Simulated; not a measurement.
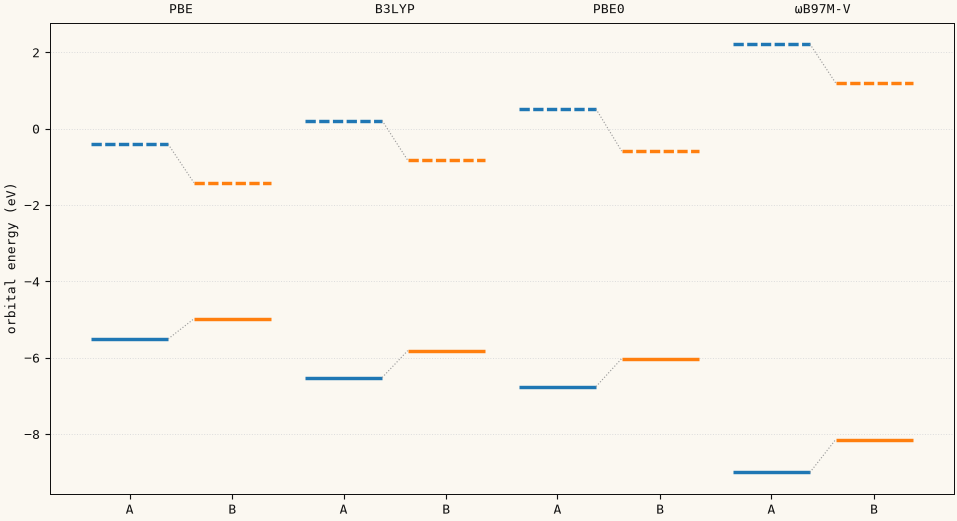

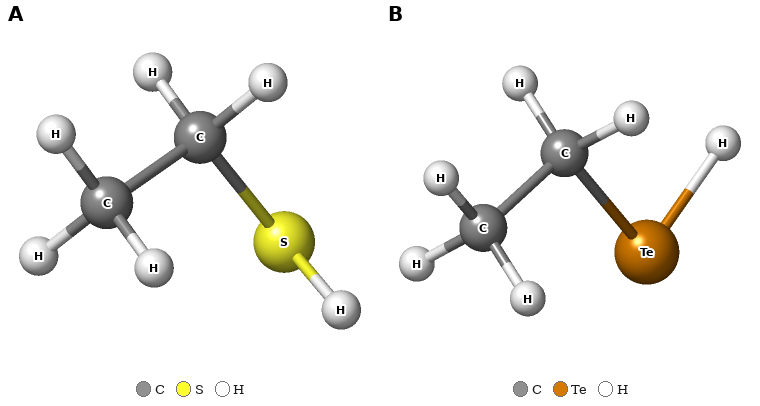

One change: A, C₂H₆S (SMILES CCS), becomes B, C₂H₆Te (SMILES CC[TeH]). SH on C is replaced by TeH. HOMO (solid) and LUMO (dashed) computed in def2-TZVPP at PBE0-D4/def2-TZVP geometries, both minima by their frequencies, gas phase. Empty levels above zero depend strongly on the basis.

Question: What does the change do to HOMO and LUMO?

Answer: PBE: the HOMO rises by 0.52 eV, the LUMO falls by 1.01 eV, and the separation goes from 5.10 to 3.57 eV. B3LYP: the HOMO rises by 0.71 eV, the LUMO falls by 1.04 eV, and the separation goes from 6.74 to 4.98 eV. PBE0: the HOMO rises by 0.73 eV, the LUMO falls by 1.10 eV, and the separation goes from 7.27 to 5.44 eV. ωB97M-V: the HOMO rises by 0.86 eV, the LUMO falls by 1.02 eV, and the separation goes from 11.22 to 9.35 eV.

Question: Do the functionals agree on the effect?

Answer: They agree on the direction for both levels; the HOMO shift lies between 0.52 and 0.86 eV and the LUMO shift between −1.10 and −1.01 eV, while the separations themselves differ by up to 6.1 eV between functionals.

Known limits of this run: core potentials past krypton; spin-orbit coupling is left out, and with Te it can shift these values.
